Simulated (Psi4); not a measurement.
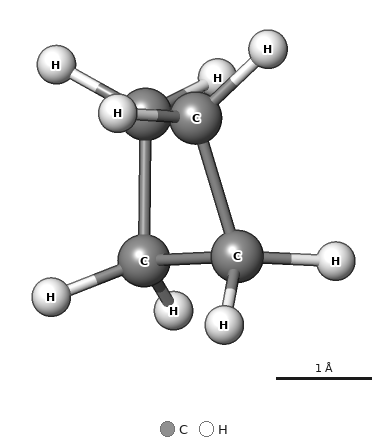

The structure as given in the input (ball-and-stick view, seen at a tilt). Bond lengths as drawn: C–C 1.54 Å and C–H 1.09 Å.

**C4H8 (charge +1): single-point calculation (part 1 of 2)**

The run: single-point calculation of C4H8, charge +1, multiplicity 2. Method and program: CCSD/6-31G*, UHF (Psi4 1.11).

The geometry is that of the parent species in another charge or spin state. The geometry comes from this level: PBE0-D4/def2-TZVP.

**Input (run.py)**
```python
import psi4

psi4.set_memory(1600000000)
psi4.set_num_threads(1)
psi4.set_output_file('c4h8.out', False)

geom = psi4.geometry("""
1 2
C     -0.915600     0.295800    -0.476200
C     -0.357100     0.346000     0.959200
C      1.013600    -0.070500     0.391400
C      0.284800    -0.589700    -0.863200
H     -0.858100     1.274600    -0.958400
H     -1.919500    -0.105500    -0.623800
H     -0.786200    -0.444600     1.579500
H     -0.423100     1.289100     1.504200
H      1.628700     0.802300     0.160000
H      1.615300    -0.776700     0.966000
H      0.041300    -1.650700    -0.769700
H      0.753100    -0.425300    -1.835000
symmetry c1
""")

options = {'basis': '6-31G*', 'reference': 'uhf', 'puream': True, 'e_convergence': 1e-09, 'd_convergence': 1e-08, 'scf_type': 'pk', 'num_frozen_docc': 4, 'maxiter': 200}
psi4.set_options(options)

e_tot, wfn = psi4.energy("ccsd", return_wfn=True)
print(f'total energy {e_tot:.8f} hartree = {e_tot * 27.211386:.5f} eV')
```

Command:
```bash
python run.py
```

**The program's output**
```
Psi4 1.11 release

   => Loading Basis Set <=

    Name: 6-31G*
    Role: ORBITAL
    Keyword: BASIS

         ---------------------------------------------------------
                                   SCF
                              UHF Reference
                        1 Threads,   1525 MiB Core
         ---------------------------------------------------------

  ==> Geometry <==

    Molecular point group: c1
    Full point group: C1

    Geometry (in Angstrom), charge = 1, multiplicity = 2:

       Center              X                  Y                   Z               Mass
    ------------   -----------------  -----------------  -----------------  -----------------
         C           -0.922026797678     0.300400000000    -0.479007190712    12.000000000000
         C           -0.363526797678     0.350600000000     0.956392809288    12.000000000000
         C            1.007173202322    -0.065900000000     0.388592809288    12.000000000000
         C            0.278373202322    -0.585100000000    -0.866007190712    12.000000000000
         H           -0.864526797678     1.279200000000    -0.961207190712     1.007825032230
         H           -1.925926797678    -0.100900000000    -0.626607190712     1.007825032230
         H           -0.792626797678    -0.440000000000     1.576692809288     1.007825032230
         H           -0.429526797678     1.293700000000     1.501392809288     1.007825032230
         H            1.622273202322     0.806900000000     0.157192809288     1.007825032230
         H            1.608873202322    -0.772100000000     0.963192809288     1.007825032230
         H            0.034873202322    -1.646100000000    -0.772507190712     1.007825032230
         H            0.746673202322    -0.420700000000    -1.837807190712     1.007825032230

  Running in c1 symmetry.

  Rotational constants: A =      0.36057  B =      0.36057  C =      0.21443 [cm^-1]
  Rotational constants: A =  10809.60763  B =  10809.52126  C =   6428.40689 [MHz]
  Nuclear repulsion =  127.612308256302228

  Charge       = 1
  Multiplicity = 2
  Electrons    = 31
  Nalpha       = 16
  Nbeta        = 15

  ==> Algorithm <==

  SCF Algorithm Type is PK.
  DIIS enabled.
  MOM disabled.
  Fractional occupation disabled.
  Guess Type is SAD.
  Energy threshold   = 1.00e-09
  Density threshold  = 1.00e-08
  Integral threshold = 1.00e-12

  ==> Primary Basis <==

  Basis Set: 6-31G*
    Blend: 6-31G*
    Number of shells: 40
    Number of basis functions: 72
    Number of Cartesian functions: 76
    Spherical Harmonics?: true
    Max angular momentum: 2

  ==> Integral Setup <==

  Using in-core PK algorithm.
   Calculation information:
      Number of atoms:                  12
      Number of AO shells:              40
      Number of primitives:             92
      Number of atomic orbitals:        76
      Number of basis functions:        72

      Integral cutoff                 1.00e-12
      Number of threads:                 1

  Performing in-core PK
  Using 6909012 doubles for integral storage.
  We computed 334208 shell quartets total.
  Whereas there are 336610 unique shell quartets.

  ==> DiskJK: Disk-Based J/K Matrices <==

    J tasked:                  Yes
    K tasked:                  Yes
    wK tasked:                  No
    Memory [MiB]:             1144
    Schwarz Cutoff:          1E-12

  Minimum eigenvalue in the overlap matrix is 3.6401170267E-03.
  Reciprocal condition number of the overlap matrix is 6.2054233887E-04.
    Using symmetric orthogonalization.

  ==> Pre-Iterations <==

  SCF Guess: Superposition of Atomic Densities via on-the-fly atomic UHF (no occupation information).

   -------------------------
    Irrep   Nso     Nmo
   -------------------------
     A         72      72
   -------------------------
    Total      72      72
   -------------------------

  ==> Iterations <==

                        Total Energy        Delta E     RMS |[F,P]|

   @UHF iter SAD:  -155.62744214108849   -1.55627e+02   0.00000e+00
   @UHF iter   1:  -155.61058502211375    1.68571e-02   3.85311e-03 DIIS/ADIIS
   @UHF iter   2:  -155.66446062894704   -5.38756e-02   1.20799e-03 DIIS/ADIIS
   @UHF iter   3:  -155.66939343787803   -4.93281e-03   5.03127e-04 DIIS/ADIIS
   @UHF iter   4:  -155.67034217156095   -9.48734e-04   1.15500e-04 DIIS/ADIIS
   @UHF iter   5:  -155.67046500359959   -1.22832e-04   4.22300e-05 DIIS
   @UHF iter   6:  -155.67048962751210   -2.46239e-05   1.27320e-05 DIIS
   @UHF iter   7:  -155.67049211763921   -2.49013e-06   3.21051e-06 DIIS
   @UHF iter   8:  -155.67049230149280   -1.83854e-07   1.77792e-06 DIIS
   @UHF iter   9:  -155.67049240414141   -1.02649e-07   1.77967e-06 DIIS
   @UHF iter  10:  -155.67049239417361    9.96781e-09   1.75939e-06 DIIS
   @UHF iter  11:  -155.67049220589317    1.88280e-07   1.23047e-06 DIIS
   @UHF iter  12:  -155.67049209795113    1.07942e-07   4.24969e-07 DIIS
   @UHF iter  13:  -155.67049209607055    1.88058e-09   1.94119e-07 DIIS
   @UHF iter  14:  -155.67049209701929   -9.48745e-10   1.68584e-07 DIIS
   @UHF iter  15:  -155.67049209815201   -1.13272e-09   1.53063e-07 DIIS
   @UHF iter  16:  -155.67049209963531   -1.48330e-09   1.34091e-07 DIIS
   @UHF iter  17:  -155.67049210281189   -3.17658e-09   8.02346e-08 DIIS
   @UHF iter  18:  -155.67049210420538   -1.39349e-09   1.57159e-08 DIIS
   @UHF iter  19:  -155.67049210421476   -9.37916e-12   7.35272e-09 DIIS
  Energy and wave function converged.

  ==> Post-Iterations <==

   @Spin Contamination Metric:   1.234604245E-02
   @S^2 Expected:                7.500000000E-01
   @S^2 Observed:                7.623460425E-01
   @S   Expected:                5.000000000E-01
   @S   Observed:                5.000000000E-01

    Orbital Energies [Eh]
    ---------------------

    Alpha Occupied:

       1A    -11.464323     2A    -11.463766     3A    -11.463747
       4A    -11.463185     5A     -1.382486     6A     -1.149544
       7A     -1.149541     8A     -1.014770     9A     -0.904621
      10A     -0.891819    11A     -0.803092    12A     -0.803087
      13A     -0.730185    14A     -0.721460    15A     -0.683537
      16A     -0.683531

    Alpha Virtual:

      17A      0.023764    18A      0.029274    19A      0.073363
      20A      0.073365    21A      0.126242    22A      0.126677
      23A      0.126686    24A      0.158000    25A      0.158004
      26A      0.181588    27A      0.199066    28A      0.273923
      29A      0.480493    30A      0.482557    31A      0.518716
      32A      0.518724    33A      0.522771    34A      0.657795
      35A      0.657799    36A      0.743265    37A      0.747659
      38A      0.773634    39A      0.795617    40A      0.795637
      41A      0.893468    42A      0.893489    43A      0.914306
      44A      0.923933    45A      0.981273    46A      0.981287
      47A      0.989269    48A      1.005102    49A      1.103198
      50A      1.317187    51A      1.317194    52A      1.415924
      53A      1.630486    54A      1.713736    55A      1.789842
      56A      1.917532    57A      1.917553    58A      2.059247
      59A      2.059261    60A      2.098800    61A      2.125572
      62A      2.170607    63A      2.189035    64A      2.189039
      65A      2.415404    66A      2.415416    67A      2.502160
      68A      2.628507    69A      2.628513    70A      2.645029
      71A      2.690555    72A      2.954096

    Beta Occupied:

       1A    -11.462270     2A    -11.461685     3A    -11.461669
       4A    -11.461033     5A     -1.366585     6A     -1.120266
       7A     -1.120260     8A     -0.953045     9A     -0.873097
      10A     -0.855944    11A     -0.729208    12A     -0.703349
      13A     -0.703333    14A     -0.671906    15A     -0.671893

    Beta Virtual:

      16A     -0.402632    17A      0.028675    18A      0.043359
      19A      0.078574    20A      0.078576    21A      0.135100
      22A      0.138209    23A      0.138218    24A      0.163723
      25A      0.163723    26A      0.197901    27A      0.200624
      28A      0.289813    29A      0.483550    30A      0.512575
      31A      0.531506    32A      0.531513    33A      0.535550
      34A      0.662157    35A      0.662159    36A      0.759244
      37A      0.764006    38A      0.775813    39A      0.811531
      40A      0.811548    41A      0.918454    42A      0.918469
      43A      0.932493    44A      0.941523    45A      1.002718
      46A      1.002734    47A      1.009518    48A      1.012085
      49A      1.124284    50A      1.323337    51A      1.323343
      52A      1.420874    53A      1.640353    54A      1.723046
      55A      1.790379    56A      1.929655    57A      1.929681
      58A      2.069495    59A      2.069505    60A      2.112997
      61A      2.141723    62A      2.186581    63A      2.193584
      64A      2.193601    65A      2.428389    66A      2.428401
      67A      2.518254    68A      2.634389    69A      2.634392
      70A      2.645423    71A      2.704024    72A      2.955007

    Final Occupation by Irrep:
              A
    DOCC [    15 ]
    SOCC [     1 ]
    NA   [    16 ]
    NB   [    15 ]

  @UHF Final Energy:  -155.67049210421476

   => Energetics <=

    Nuclear Repulsion Energy =            127.6123082563022280
    One-Electron Energy =                -454.1773633307379896
    Two-Electron Energy =                 170.8945629702209885
    Total Energy =                       -155.6704921042147589

  UHF NO Occupations:
  HONO-2 :   14  A 1.9986117
  HONO-1 :   15  A 1.9980985
  HONO-0 :   16  A 1.0000000
  LUNO+0 :   17  A 0.0019015
  LUNO+1 :   18  A 0.0013883
  LUNO+2 :   19  A 0.0013876
  LUNO+3 :   20  A 0.0003774

Computation Completed

Properties will be evaluated at   0.000000,   0.000000,   0.000000 [a0]

Properties computed using the SCF density matrix

 Multipole Moments:

 ------------------------------------------------------------------------------------
     Multipole            Electronic (a.u.)      Nuclear  (a.u.)        Total (a.u.)
 ------------------------------------------------------------------------------------

 L = 1.  Multiply by 2.5417464519 to convert [e a0] to [Debye]
 Dipole X            :          0.0001028            0.0000803            0.0001831
 Dipole Y            :          0.0007811            0.0000000            0.0007811
 Dipole Z            :          0.0020198            0.0003211            0.0023408
 Magnitude           :                                                    0.0024745

 ------------------------------------------------------------------------------------

	total time  =          1 seconds =       0.02 minutes
 MINTS: Wrapper to libmints.

   Calculation information:
      Number of threads:                 1
      Number of atoms:                  12
      Number of AO shells:              40
      Number of SO shells:              40
      Number of primitives:             92
      Number of atomic orbitals:        76
      Number of basis functions:        72

      Number of irreps:                  1
      Integral cutoff                 1.00e-12
      Number of functions per irrep: [  72 ]

 OEINTS: Overlap, kinetic, potential, dipole, and quadrupole integrals
         stored in file 35.

      Computing two-electron integrals...done
      Computed 3428625 non-zero two-electron integrals.
        Stored in file 33.

	Wfn Parameters:
	--------------------
	Wavefunction         = CCSD
	Number of irreps     = 1
	Number of MOs        = 72
	Number of active MOs = 68
	AO-Basis             = NONE
	Semicanonical        = false
	Reference            = UHF
	Print Level          = 1
```

Time and hardware: the Psi4 run behind this (12 atoms in its input) took 41 s of wall time on one thread of Intel Xeon Platinum 8488C (Sapphire Rapids). The host was shared with other jobs, which can slow a run.
